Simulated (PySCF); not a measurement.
## NMR shielding calculation, with input and output: C6H14O2S

- system: C6H14O2S, SMILES CCCS(=O)(=O)CCC
- method: GIAO PBE0/6-31G* NMR shielding, non-relativistic, gas phase (PySCF 2.14.0)

The geometry comes from this level: GFN2-xTB. Figures and captions count atoms from 1; the log counts them from 0 in places.

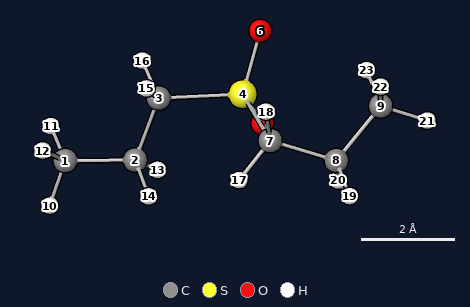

Figure 1. The structure (ball-and-stick view, seen at a tilt; atoms are numbered from 1 in the order of the input). Bond lengths as drawn: C–C 1.51 to 1.53 Å, C–H 1.09 Å, C–S 1.83 Å and O–S 1.44 Å.

**Input file**
```
{"job": {"xc": "PBE0", "basis": "6-31G*", "kind": "nmr", "pop": false}, "charge": 0, "multiplicity": 1}
C     -3.613605    -0.621632     0.443847
C     -2.103508    -0.709607     0.244174
C     -1.524374     0.594656    -0.263209
S      0.217726     0.377925    -0.774399
O      0.338937    -0.882156    -1.457482
O      0.605438     1.562067    -1.495375
C      1.161556     0.290933     0.791595
C      2.495604    -0.385134     0.536714
C      3.420669     0.500215    -0.288132
H     -4.001501    -1.567127     0.813666
H     -4.109242    -0.390247    -0.495498
H     -3.859794     0.156744     1.162900
H     -1.866819    -1.487717    -0.483407
H     -1.631496    -0.983302     1.190340
H     -1.530875     1.387332     0.480570
H     -2.038477     0.937274    -1.158583
H      0.546879    -0.281199     1.480744
H      1.274095     1.315513     1.134221
H      2.968519    -0.636632     1.490193
H      2.300140    -1.312761    -0.004909
H      4.347499    -0.022466    -0.510438
H      3.660023     1.413887     0.252377
H      2.937853     0.770418    -1.222802
```

The first line tells a small driver script what to run in PySCF; the rest is the geometry in Å.

Hardware: 1 CPU thread, shared host.

Launched with:
```bash
OMP_NUM_THREADS=1 python <driver script> task.json out
```

**What the program printed**
```
coarse grid: 18992 points
cycle   1  E = -784.8767577801  dE =  1.601e+00  |g| = 1.135e+00  |ddm| = 4.365e+00
cycle   2  E = -784.3014095203  dE =  5.753e-01  |g| = 2.070e+00  |ddm| = 3.231e+00
cycle   3  E = -785.1271722545  dE = -8.258e-01  |g| = 2.029e-01  |ddm| = 2.315e+00
cycle   4  E = -785.1367290078  dE = -9.557e-03  |g| = 6.386e-02  |ddm| = 2.646e-01
cycle   5  E = -785.1377146366  dE = -9.856e-04  |g| = 1.314e-02  |ddm| = 6.565e-02
cycle   6  E = -785.1377527974  dE = -3.816e-05  |g| = 4.470e-03  |ddm| = 1.835e-02
cycle   7  E = -785.1377562211  dE = -3.424e-06  |g| = 1.804e-03  |ddm| = 5.461e-03
final grid: 176624 points
cycle   8  E = -785.0472448624  dE = -3.134e-05  |g| = 1.334e-02  |ddm| = 3.113e-02
cycle   9  E = -785.0472065374  dE =  3.832e-05  |g| = 1.876e-02  |ddm| = 3.207e-02
cycle  10  E = -785.0472881546  dE = -8.162e-05  |g| = 3.068e-03  |ddm| = 2.020e-02
cycle  11  E = -785.0472900172  dE = -1.863e-06  |g| = 2.340e-04  |ddm| = 2.814e-03
cycle  12  E = -785.0472900222  dE = -5.059e-09  |g| = 1.879e-04  |ddm| = 4.049e-04
cycle  13  E = -785.0472900289  dE = -6.670e-09  |g| = 4.684e-05  |ddm| = 2.106e-04
cycle  14  E = -785.0472900293  dE = -4.202e-10  |g| = 1.036e-05  |ddm| = 4.857e-05
```

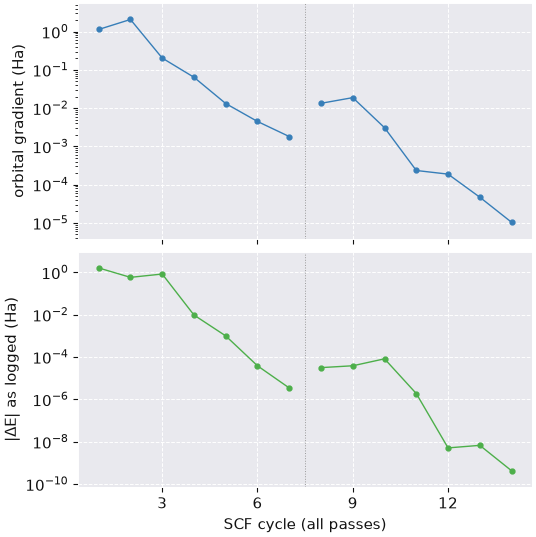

Figure 2. Convergence of the self-consistent field: orbital gradient and size of the energy change against the SCF cycle. The dotted line marks the change from a coarse to the final integration grid. The first 7 cycles use a coarse grid, the final grid takes over at cycle 8, and the field converges after 14 cycles in all.

```
converged SCF energy = -785.0472900293

GIAO shielding tensors (ppm)
atom      isotropic    diamagn.    paramagn.     s11        s22        s33       span
  0 C      182.143     245.192     -63.049    172.442    177.368    196.619     24.176
  1 C      175.940     248.572     -72.633    164.696    179.018    184.105     19.409
  2 C      137.689     259.076    -121.386    103.161    128.227    181.681     78.520
  3 S      256.518    1049.395    -792.877    117.152    258.143    394.260    277.108
  4 O      170.203     399.687    -229.485     99.361    154.952    256.295    156.934
  5 O      144.540     397.079    -252.539    102.092    127.230    204.299    102.207
  6 C      143.899     260.479    -116.580    121.661    137.066    172.971     51.310
  7 C      178.935     244.536     -65.602    171.168    179.574    186.061     14.893
  8 C      181.539     247.107     -65.568    170.271    179.768    194.578     24.306
  9 H       31.126      28.262       2.863     26.395     28.717     38.265     11.869
 10 H       31.499      28.746       2.753     27.187     29.779     37.529     10.342
 11 H       31.559      28.892       2.668     27.105     30.069     37.504     10.400
 12 H       30.251      31.854      -1.603     24.335     31.971     34.448     10.114
 13 H       31.100      33.041      -1.941     25.434     32.535     35.332      9.897
 14 H       29.845      34.132      -4.287     26.630     30.989     31.918      5.288
 15 H       29.957      32.865      -2.909     25.866     30.952     33.052      7.186
 16 H       29.918      35.312      -5.395     24.883     30.907     33.964      9.081
 17 H       30.125      34.193      -4.068     26.792     30.244     33.338      6.546
 18 H       30.790      30.363       0.427     25.126     29.553     37.690     12.564
 19 H       29.964      30.455      -0.490     25.712     30.107     34.075      8.363
 20 H       31.358      28.461       2.898     26.661     28.494     38.920     12.259
 21 H       31.506      29.532       1.974     27.734     29.333     37.452      9.717
 22 H       30.302      28.238       2.065     24.021     32.520     34.366     10.345
```

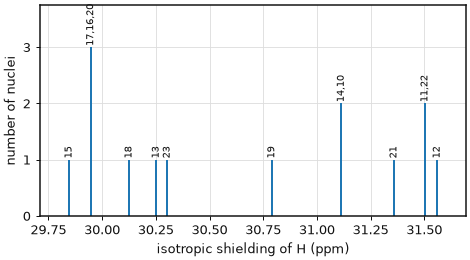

Figure 3. Isotropic shieldings of the hydrogen nuclei in this fixed geometry, labelled by atom number; shielding grows to the right, so chemical shift grows to the left. The least shielded is H15 (29.8 ppm), the most shielded H12 (31.6 ppm).

**Key numbers**

- outcome: converged
- total energy: −785.047290 hartree
- HOMO: −7.74 eV
- LUMO: 1.84 eV
- dipole moment: 4.40 D
- isotropic shielding, C: 137.7 to 182.1 ppm
- isotropic shielding, S: 256.5 ppm
- isotropic shielding, O: 144.5 to 170.2 ppm
- isotropic shielding, H: 29.8 to 31.6 ppm
- wall time: 32 s
- peak memory: 0.88 GiB

Hardware used: one thread of Intel Xeon Platinum 8488C. The machine was shared with other jobs.
